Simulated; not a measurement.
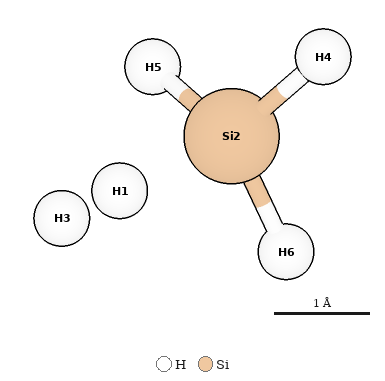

Figure 1. The structure as given in the input (ball-and-stick view, seen at a tilt; atoms are numbered from 1 in the order of the input). Bond lengths as drawn: H–Si 1.45 Å.

## Run report: SiH₅, geometry relaxation

System: SiH₅, multiplicity 2.
Method: UKS PBE-D4/def2-TZVP.

The input holds or restrains some coordinates. It belongs to a series of runs on one base structure; here: pulled along the bonds that form and break, towards end B. Figures and captions count atoms from 1; the log counts them from 0 in places.

## The input
```yaml
crystal:
  periodic: [false, false, false]
  atoms:
    - { symbol: H, position_ang: [-1.0844, -0.6276, -0.2357] }
    - { symbol: Si, position_ang: [0.5135, 0.2936, 0.1072] }
    - { symbol: H, position_ang: [-1.9214, -1.1019, -0.405] }
    - { symbol: H, position_ang: [0.3873, 0.742, 1.484] }
    - { symbol: H, position_ang: [0.5371, 1.3797, -0.8582] }
    - { symbol: H, position_ang: [1.568, -0.6858, -0.0923] }
magnetization:
  spin_polarized: true
  initial_magnetization: 1
basis:
  gaussian: { orbitals: def2-TZVP }
hamiltonian:
  xc: pbe
  dispersion: d4
relax:
  f_tol: 0.15
  max_steps: 25
  restrain:
    - { distance: [0, 2], at: 0.62, k: 30.0 }
    - { distance: [1, 0], at: 2.72, k: 30.0 }
output:
  orbitals: {}
```

Run on 2 threads of Arm Neoverse V1, 24 GiB of memory available, shared host.

Launch command:
```bash
dft run input.yaml --threads 2 --pin off --max-ram 3072MiB --backend cpu --events-out ev --progress --plain --runs-dir out
```

## Output
```
The last accepted step is kept in [file] (removed where the run ends without a failure and the disk answers)
Engine: dft, aarch64-unknown-linux-gnu
Functional definition: PBE
  parameter kappa = 0.804
  parameter beta = 0.06672455060314922
  exchange = pbe_x(kappa = kappa, mu = beta*pi^2/3)
  correlation = pbe_c(beta = beta)
472 factors; their error is unknown
mean field evaluation 1: about -7950.9670 eV, gradient 1.0e1 eV
mean field evaluation 2: about -7951.6617 eV, gradient 4.8e0 eV
mean field evaluation 4: about -7951.8549 eV, gradient 1.8e-1 eV
mean field evaluation 8: about -7951.8480 eV, gradient 7.7e-2 eV
mean field evaluation 16: about -7951.8480 eV, gradient 6.3e-6 eV
mean field -7951.84804693 eV, -292.2250257684 hartree, gradient 6.3e-6 eV, S^2 0.756135; 0 other end points of the search recorded, 0 dependent functions left out
the calculation of the forces begins
reference -7951.84808596 eV, -292.2250272029 hartree; 10, 9 occupied and 57, 58 virtual orbitals, 472 factors
relax step   1: F+E_penalty+E_count = -7951.92356529 eV  Δ(F+E_penalty+E_count) = +0.000e0 eV  max|allowed force component| = 1.272e0 eV/Å  E_restraint = 12.59426497 eV  max|allowed force component, restraints' pulls added| = 3.201e1 eV/Å  Δτ_max = 0.0000 Å  (26 SCF iters, accepted)
  distance H 0 - H 2 = 0.9768 Å
  distance Si 1 - H 0 = 1.8760 Å
these checks for a lower state are left out or cut short: starts, cluster_reference, orbital_swaps, neighbouring_geometries, increment
472 factors; their error is unknown
mean field -7952.02295566 eV, -292.2314535458 hartree, gradient 2.6e-5 eV, S^2 0.754387; 0 other end points of the search recorded, 0 dependent functions left out
the calculation of the forces begins
reference -7952.02299733 eV, -292.2314550769 hartree; 10, 9 occupied and 57, 58 virtual orbitals, 472 factors
relax step   2: F+E_penalty+E_count = -7952.08350392 eV  Δ(F+E_penalty+E_count) = -1.599e-1 eV  max|allowed force component| = 9.741e-1 eV/Å  E_restraint = 4.16176776 eV  max|allowed force component, restraints' pulls added| = 1.574e1 eV/Å  Δτ_max = 0.1949 Å  (28 SCF iters, accepted)
  distance H 0 - H 2 = 0.7468 Å
  distance Si 1 - H 0 = 2.2087 Å
these checks for a lower state are left out or cut short: starts, cluster_reference, orbital_swaps, neighbouring_geometries, increment
472 factors; their error is unknown
mean field evaluation 32: about -7951.8307 eV, gradient 2.2e-5 eV
mean field -7951.83068096 eV, -292.2243875808 hartree, gradient 2.2e-5 eV, S^2 0.755313; 0 other end points of the search recorded, 0 dependent functions left out
the calculation of the forces begins
reference -7951.83072251 eV, -292.2243891077 hartree; 10, 9 occupied and 57, 58 virtual orbitals, 472 factors
relax step   3: F+E_penalty+E_count = -7951.88875107 eV  Δ(F+E_penalty+E_count) = +1.948e-1 eV  max|allowed force component| = 4.463e0 eV/Å  E_restraint = 0.33383066 eV  max|allowed force component, restraints' pulls added| = 3.699e0 eV/Å  Δτ_max = 0.1964 Å  (29 SCF iters, accepted)
  distance H 0 - H 2 = 0.6511 Å
  distance Si 1 - H 0 = 2.5741 Å
these checks for a lower state are left out or cut short: starts, cluster_reference, orbital_swaps, neighbouring_geometries, increment
472 factors; their error is unknown
mean field -7952.15747719 eV, -292.2363971207 hartree, gradient 2.3e-5 eV, S^2 0.754032; 0 other end points of the search recorded, 0 dependent functions left out
the calculation of the forces begins
reference -7952.15751751 eV, -292.2363986024 hartree; 10, 9 occupied and 57, 58 virtual orbitals, 472 factors
relax step   4: F+E_penalty+E_count = -7952.21549650 eV  Δ(F+E_penalty+E_count) = -3.267e-1 eV  max|allowed force component| = 2.019e0 eV/Å  E_restraint = 0.10724990 eV  max|allowed force component, restraints' pulls added| = 9.689e-1 eV/Å  Δτ_max = 0.2000 Å  (29 SCF iters, accepted)
  distance H 0 - H 2 = 0.7041 Å
  distance Si 1 - H 0 = 2.7116 Å
these checks for a lower state are left out or cut short: starts, cluster_reference, orbital_swaps, neighbouring_geometries, increment
472 factors; their error is unknown
mean field -7952.21590631 eV, -292.2385443515 hartree, gradient 1.9e-5 eV, S^2 0.752543; 0 other end points of the search recorded, 0 dependent functions left out
the calculation of the forces begins
reference -7952.21594419 eV, -292.2385457436 hartree; 10, 9 occupied and 57, 58 virtual orbitals, 472 factors
relax step   5: F+E_penalty+E_count = -7952.27515822 eV  Δ(F+E_penalty+E_count) = -5.966e-2 eV  max|allowed force component| = 1.739e0 eV/Å  E_restraint = 0.10813953 eV  max|allowed force component, restraints' pulls added| = 5.988e-1 eV/Å  Δτ_max = 0.2000 Å  (28 SCF iters, accepted)
  distance H 0 - H 2 = 0.7049 Å
  distance Si 1 - H 0 = 2.7228 Å
these checks for a lower state are left out or cut short: starts, cluster_reference, orbital_swaps, neighbouring_geometries, increment
472 factors; their error is unknown
mean field -7952.29083987 eV, -292.2412981088 hartree, gradient 1.0e-5 eV, S^2 0.752907; 0 other end points of the search recorded, 0 dependent functions left out
the calculation of the forces begins
reference -7952.29087872 eV, -292.2412995367 hartree; 10, 9 occupied and 57, 58 virtual orbitals, 472 factors
relax step   6: F+E_penalty+E_count = -7952.34950948 eV  Δ(F+E_penalty+E_count) = -7.435e-2 eV  max|allowed force component| = 2.470e-1 eV/Å  E_restraint = 0.29691594 eV  max|allowed force component, restraints' pulls added| = 3.202e0 eV/Å  Δτ_max = 0.1950 Å  (27 SCF iters, rejected (line search))
  distance H 0 - H 2 = 0.7604 Å
  distance Si 1 - H 0 = 2.7283 Å
these checks for a lower state are left out or cut short: starts, cluster_reference, orbital_swaps, neighbouring_geometries, increment
472 factors; their error is unknown
mean field -7952.23692452 eV, -292.2393167565 hartree, gradient 2.6e-5 eV, S^2 0.752732; 0 other end points of the search recorded, 0 dependent functions left out
the calculation of the forces begins
reference -7952.23696280 eV, -292.2393181630 hartree; 10, 9 occupied and 57, 58 virtual orbitals, 472 factors
relax step   7: F+E_penalty+E_count = -7952.29575404 eV  Δ(F+E_penalty+E_count) = -2.060e-2 eV  max|allowed force component| = 1.984e0 eV/Å  E_restraint = 0.09107240 eV  max|allowed force component, restraints' pulls added| = 2.726e-2 eV/Å  Δτ_max = 0.0422 Å  (27 SCF iters, accepted)
  distance H 0 - H 2 = 0.6979 Å
  distance Si 1 - H 0 = 2.7232 Å
472 factors; their error is unknown
mean field evaluation 64: about -7951.0979 eV, gradient 1.2e1 eV
```

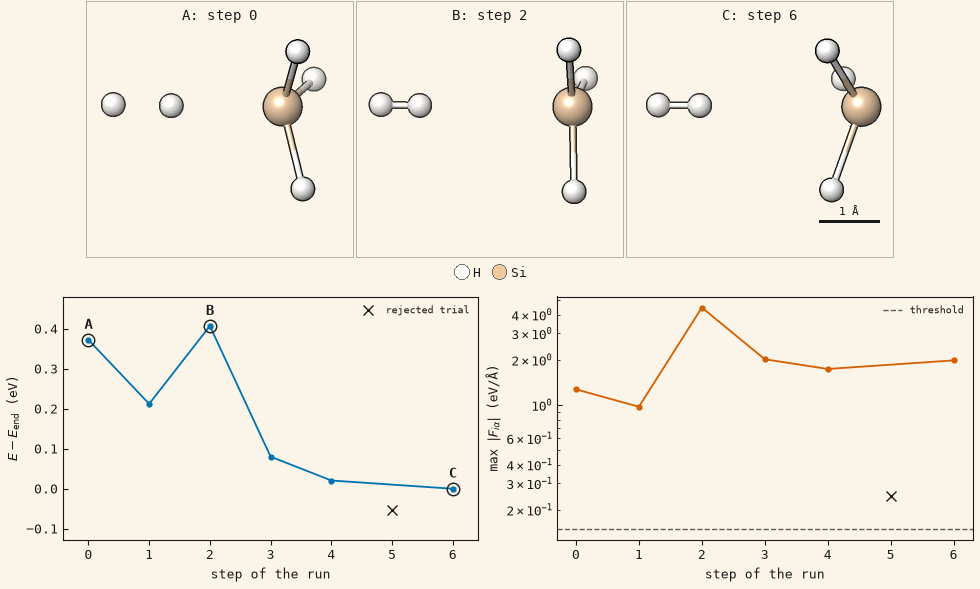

Figure 2. Frames of the restrained relaxation (ball-and-stick view, seen on its broad side) above the curves, on which the letters mark them (the first geometry is step 0 here and step 1 in the log).

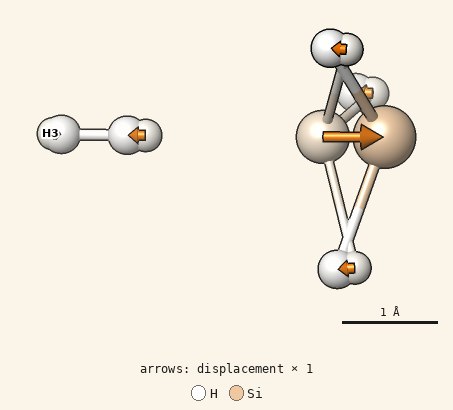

Figure 3. Start (faint) and end (solid) with the displacements as orange arrows, at true length (ball-and-stick view, seen on its broad side). The two geometries are laid on each other by the best rigid fit. The atom that moves furthest after the best rigid fit is Si2 (0.65 Å). By element the largest moves are Si 0.65 Å, H 0.19 Å. Distances before and after: H1–H3 0.977 → 0.698 Å, Si2–H4 1.453 → 1.495 Å, Si2–H6 1.453 → 1.494 Å. New bonds form: H1–H3 (0.98 → 0.70 Å). Among the angles that change: H4–Si2–H5 113.6° → 111.0°. After 6 geometry steps the energy has fallen by 0.372 eV. The largest force component goes from 1.3 to 2 eV/Å. The line search rejected the trial step at point 5 (counted from 0) and went back. (Atoms are counted from 1 in the order of the input.)

```
mean field -7952.23692452 eV, -292.2393167565 hartree, gradient 2.6e-5 eV, S^2 0.752732; 1 other end points of the search recorded, 0 dependent functions left out
the calculation of the forces begins
reference -7952.23696280 eV, -292.2393181630 hartree; 10, 9 occupied and 57, 58 virtual orbitals, 472 factors
Total energy: -7952.29579231 eV, -292.2414801077 hartree
Atom 0 at    -1.251762    -0.722388    -0.266343 Å, force     1.888764     1.072187     0.404797 eV/Å
Atom 1 at     1.068631     0.614165     0.228601 Å, force     0.069536     0.059756     0.023100 eV/Å
Atom 2 at    -1.848326    -1.061171    -0.394174 Å, force    -1.983916    -1.126880    -0.425315 eV/Å
Atom 3 at     0.235181     0.660041     1.469317 Å, force     0.005538     0.006556     0.006050 eV/Å
Atom 4 at     0.380624     1.303053    -0.906112 Å, force     0.003890     0.009885    -0.003895 eV/Å
Atom 5 at     1.415752    -0.793701    -0.131289 Å, force     0.016189    -0.021504    -0.004737 eV/Å
Dipole moment:    -0.005832    -0.003409    -0.001309 e Å
```

## Trajectory as extended XYZ (Å, eV, eV/Å), 7 frames, from step=1 to step=7
```
6
Properties=species:S:1:pos:R:3:forces:R:3 step=1 energy=-7951.92357
H    -1.0844   -0.6276   -0.2357   -1.2723  -0.7195  -0.2567
Si    0.5135    0.2936    0.1072   -0.6645  -0.3750  -0.1420
H    -1.9214   -1.1019   -0.4050    1.1802   0.6667   0.2364
H     0.3873    0.7420    1.4840    0.0406   0.2693   0.6751
H     0.5371    1.3797   -0.8582    0.1093   0.5740  -0.4389
H     1.5680   -0.6858   -0.0923    0.6066  -0.4154  -0.0738
6
Properties=species:S:1:pos:R:3:forces:R:3 step=2 energy=-7952.08350
H    -1.2506   -0.7231   -0.2710    0.5848   0.3301   0.1164
Si    0.6308    0.3614    0.1326   -0.4630  -0.2517  -0.0850
H    -1.8913   -1.0849   -0.3989   -0.9741  -0.5529  -0.1979
H     0.3894    0.7480    1.4975   -0.0042   0.3264   0.8898
H     0.5405    1.3918   -0.8667    0.0912   0.7451  -0.6092
H     1.5813   -0.6933   -0.0935    0.7653  -0.5970  -0.1141
6
Properties=species:S:1:pos:R:3:forces:R:3 step=3 energy=-7951.88875
H    -1.3947   -0.8058   -0.3015    4.2631   2.4025   0.8457
Si    0.7978    0.4581    0.1689   -0.0290   0.0024   0.0193
H    -1.9536   -1.1208   -0.4124   -4.4629  -2.5171  -0.8878
H     0.3919    0.7614    1.5305   -0.1011   0.1421   0.5243
H     0.5466    1.4206   -0.8884   -0.0448   0.4040  -0.4051
H     1.6120   -0.7135   -0.0971    0.3747  -0.4339  -0.0963
6
Properties=species:S:1:pos:R:3:forces:R:3 step=4 energy=-7952.21550
H    -1.2582   -0.8803   -0.3699    1.9152   0.3819  -0.0806
Si    0.9561    0.5716    0.2144    0.7639   0.0549   0.0406
H    -1.9475   -1.0220   -0.3434   -2.0191  -0.4406   0.0593
H     0.3036    0.7302    1.5427   -0.1723  -0.0934  -0.1140
H     0.4541    1.3969   -0.9199   -0.1730  -0.1449   0.0484
H     1.4920   -0.7964   -0.1237   -0.3147   0.2422   0.0463
6
Properties=species:S:1:pos:R:3:forces:R:3 step=5 energy=-7952.27516
H    -1.2110   -0.7137   -0.2699    1.6421   0.8462   0.2846
Si    1.0977    0.6375    0.2378   -0.5266  -0.4269  -0.1557
H    -1.8295   -1.0341   -0.3781   -1.7390  -0.9034  -0.3065
H     0.1984    0.6393    1.4703    0.3245   0.0692  -0.2943
H     0.3480    1.2886   -0.9211    0.2876  -0.1020   0.3299
H     1.3965   -0.8176   -0.1390    0.0113   0.5169   0.1419
6
Properties=species:S:1:pos:R:3:forces:R:3 step=6 energy=-7952.34951 accepted=F
H    -1.3559   -0.6185   -0.1806   -0.1686  -0.1854  -0.0930
Si    1.0532    0.5979    0.2198    0.2470   0.0223   0.0114
H    -1.7892   -1.1714   -0.4719    0.0797   0.1387   0.0771
H     0.2602    0.6782    1.4869   -0.0306  -0.0364  -0.0743
H     0.4038    1.3258   -0.9156   -0.0332  -0.0651   0.0475
H     1.4280   -0.8120   -0.1386   -0.0944   0.1258   0.0315
6
Properties=species:S:1:pos:R:3:forces:R:3 step=7 energy=-7952.29575
H    -1.2518   -0.7224   -0.2663    1.8888   1.0722   0.4048
Si    1.0686    0.6142    0.2286    0.0695   0.0598   0.0231
H    -1.8483   -1.0612   -0.3942   -1.9839  -1.1269  -0.4253
H     0.2352    0.6600    1.4693    0.0055   0.0066   0.0060
H     0.3806    1.3031   -0.9061    0.0039   0.0099  -0.0039
H     1.4158   -0.7937   -0.1313    0.0162  -0.0215  -0.0047
```

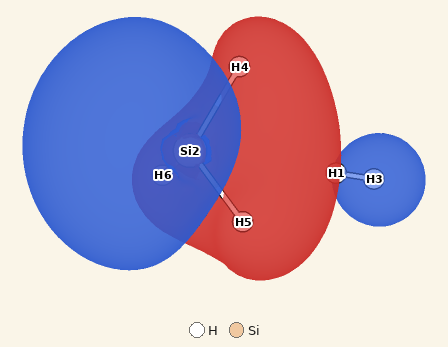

Figure 4. The LUMO (β) at ±0.06 Å⁻³ᐟ² (blue and red are the two phases), seen at a tilt. By Hirshfeld shares it lies mainly on Si2 (80 %). Its energy is −3.49 eV.

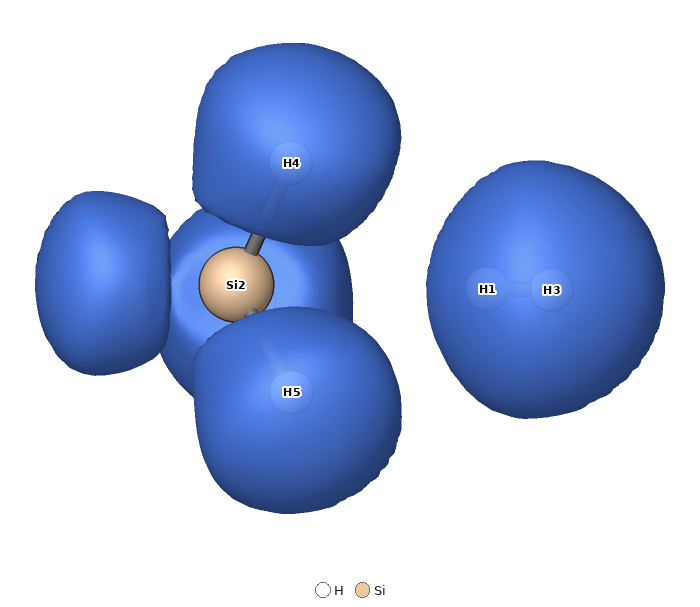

Figure 5. Isosurface of the electron localisation function at 0.75 (blue), seen at a tilt. Core shells and regions of very low density are left out. Values along the shortest contacts: Si2···H1 (2.72 Å): the ELF is only about 0.05 between them; a non-bonded, intermolecular contact. H–H (0.70 Å): the ELF peaks at about 1 between the atoms; a covalent bond by its length.

## Key numbers

| quantity | value |
| --- | --- |
| outcome | converged under the restraints of the input |
| total energy | −7952.2958 eV |
| mean-field energy | −7952.2370 eV |
| ⟨S²⟩ | 0.753 |
| largest force (length of the vector) at the end, held atoms and coordinates included | 2.321 eV/Å |
| wall time | 6.3 s (CPU time 12 s) |
| peak memory | 0.11 GiB |
